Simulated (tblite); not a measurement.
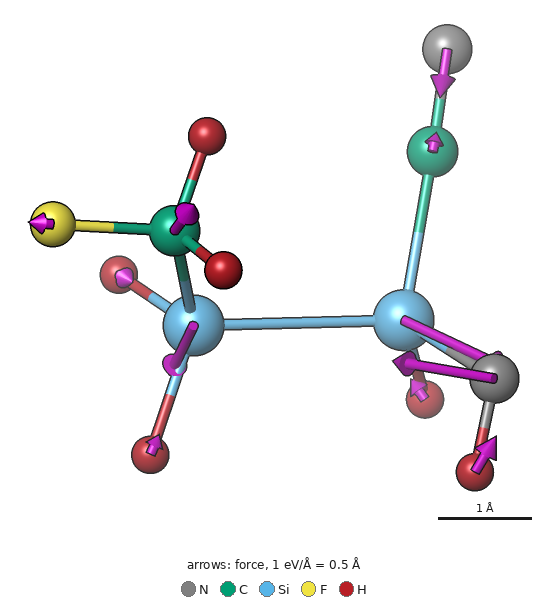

Starting geometry of C₂H₆FN₂Si₂ (multiplicity 2) with the computed forces as purple arrows. Style: ball-and-stick. Shown at a tilt.

The calculation used tblite 0.8.0, GFN2-xTB geometry optimisation, gas phase. 

What follows when this structure is relaxed?

It isn't relaxed: the largest force vector, on a Si atom, is 3.11 eV/Å. The final displacements follow the starting forces only in part (cosine between the two patterns 0.34). The largest move after the best rigid fit is that of an H atom, 0.42 Å. Largest moves by element: H 0.42 Å, N 0.31 Å, C 0.22 Å, Si 0.20 Å, F 0.10 Å. Among the contacts that change: N–Si 1.757 → 1.634 Å, Si–Si 2.343 → 2.414 Å, C–Si 1.841 → 1.909 Å, H–Si 1.504 → 1.462 Å. Among the angles between lasting bonds that change: N–Si–H 107.4° → 134.2°, Si–N–H 107.1° → 125.1°, C–Si–Si 103.6° → 93.9°. Among other motions, groups turn about N–Si by about 30°. Over 69 geometry steps the energy falls by 59.2 kJ/mol.

Cost: the GFN2-xTB geometry optimisation behind this (13 atoms in its input) took 0.4 s on one thread of Arm Neoverse V2, with a peak memory of 0.18 GiB. The host was shared with other jobs, which can slow a run.
